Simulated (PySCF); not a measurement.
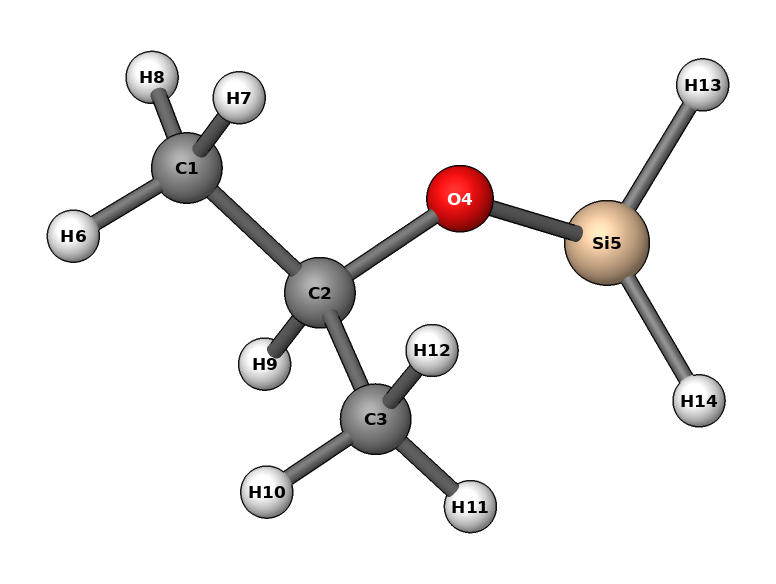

The questions are on Mulliken spin populations. The species is neutral and a spin doublet. The computed structure is the end point of a GFN2-xTB optimisation. No frequency run is at hand to confirm it as a minimum. Level of theory: UKS B3LYP, pcH-1 on C H O Si, non-relativistic (PySCF 2.14.0).

### Which atom carries the largest spin population?

Si5 (0.85 e).

### Which atom has the lowest spin population?

C2 (−0.01 e); a negative value comes from spin polarisation.

List the Mulliken spin populations.

```
atom  value (e)
  C1       0.00
  C2      −0.01
  C3       0.00
  O4       0.08
 Si5       0.85
  H6       0.00
  H7       0.00
  H8       0.00
  H9       0.01
 H10       0.00
 H11       0.00
 H12       0.00
 H13       0.02
 H14       0.05
```

Mulliken values depend strongly on the basis set. The geometry is semi-empirical. Around Si such bond lengths and angles can be off by a tenth of an ångström or more and by several degrees, and values that hang on the shape move with them.

The PySCF run behind this (14 atoms in its input) took 44 s of wall time on one thread of Arm Neoverse V1, with a peak memory of 0.86 GiB. The host was shared with other jobs, which can slow a run.
